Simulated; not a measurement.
# GeCN (doublet): inputs that go wrong at a displaced geometry (v2)

2 inputs are run for GeCN (doublet) as typed; the log has to tell whether the result can be used and what must change.

The runs use an electronic-structure code, Gaussian basis; the settings change from run to run.

22 further runs of the same task are left out: 8 that didn't finish, 14 set aside as unsound or not needed. Runs told in other sessions of the task aren't counted.

**1. The system**

The geometry is a PBE0/def2-TZVP stationary point (not a proven minimum) with its atoms shifted at random (size 0.100 Å). No spin-orbit coupling is included. The filled d shell of Ge may be among the frozen orbitals whatever the setting's name suggests.

3 atoms, charge 0, spin multiplicity 2.

Atoms are counted from 1 here; the program's logs count them from 0.

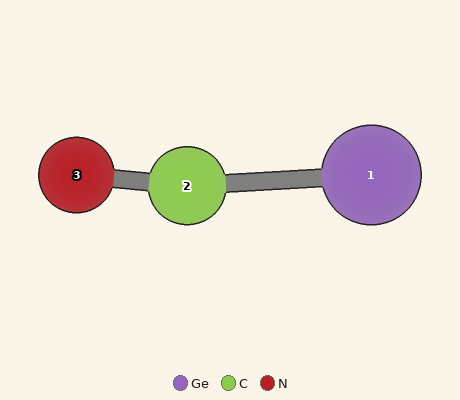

The geometry (germanium purple, carbon green, nitrogen red); atoms are numbered from 1 in the order of the file.

**2. Attempt 1**

Input file in.yaml:

```yaml
crystal:
  periodic: [false, false, false]
  atoms:
    - {symbol: Ge, position_ang: [0.084376, 0.005225, 1.679598]}
    - {symbol: C, position_ang: [-0.080498, 0.013599, -0.255509]}
    - {symbol: N, position_ang: [-0.003878, -0.018825, -1.424089]}
basis:
  gaussian: {orbitals: cc-pVDZ}
magnetization: {spin_polarized: false, initial_magnetization: 1}
correlation: {active_space: {window: {electrons: 1, orbitals: 2}}}
nroots: 3
output: {forces: true}
```

Run with:

```
$ dft run in.yaml --threads 1 --pin off --events-out ev --progress --plain --max-ram 2393MiB
```

Standard output:

```text
Error: YAML parse error: error: line 11 column 1: unknown field `nroots`, expected one of crystal, accuracy, basis, kpoints, hamiltonian, magnetization, projection, total_charge, correlation, batch, efield, external_charges, scf, relax, neb, saddle, md, ramp, phonons, dielectric, real_time, elastic, magnetic_configurations, gw, evaluate, workflow, output, checkpoint, execution
  --> <input>:11:1
   |
 9 | magnetization: {spin_polarized: false, initial_magnetization: 1}
10 | correlation: {active_space: {window: {electrons: 1, orbitals: 2}}…
11 | nroots: 3
   | ^ unknown field `nroots`, expected one of crystal, accuracy, basis, kpoints, hamiltonian, magnetization, projection, total_charge, correlation, batch, efield, external_charges, scf, relax, neb, saddle, md, ramp, phonons, dielectric, real_time, elastic, magnetic_configurations, gw, evaluate, workflow, output, checkpoint, execution
12 | output: {forces: true}
   |
```

Wall time 0.03 s (1 thread of Arm Neoverse V2, shared host).

Diagnosis: The run was refused. The input holds a key that the program doesn't read here. Fix: remove it or spell it as the reference does.

**3. Attempt 2**

Input file in.yaml:

```yaml
crystal:
  periodic: [false, false, false]
  atoms:
    - {symbol: Ge, position_ang: [0.084376, 0.005225, 1.679598]}
    - {symbol: C, position_ang: [-0.080498, 0.013599, -0.255509]}
    - {symbol: N, position_ang: [-0.003878, -0.018825, -1.424089]}
basis:
  gaussian: {orbitals: cc-pVDZ, fitting: {mean_field: def2-universal-jkfit}}
magnetization: {spin_polarized: false, initial_magnetization: 1}
correlation: {method: sc_nevpt2, electrons: outside_noble_gas, active_space: {window: {electrons: 3, orbitals: 3}, places: [1, 2]}}
scf: {lower_state_search: full}
```

The command is unchanged.

Standard output:

```text
Error: invalid value for `correlation.active_space`: name one of window, places and ras
```

It took 0.03 s on 1 thread of Arm Neoverse V2, shared host.

**Diagnosis.** The run was refused. The active space is defined twice. To mend it, keep one definition.

**4. Summary**

```tsv
attempt	level	ended	cause	time
1	CASSCF(1,2)/cc-pVDZ	refused	the input holds a key that the program doesn't read here	0.03 s
2	NEVPT2(3,3)/cc-pVDZ	refused	the active space is defined twice	0.03 s
```

2 refused.
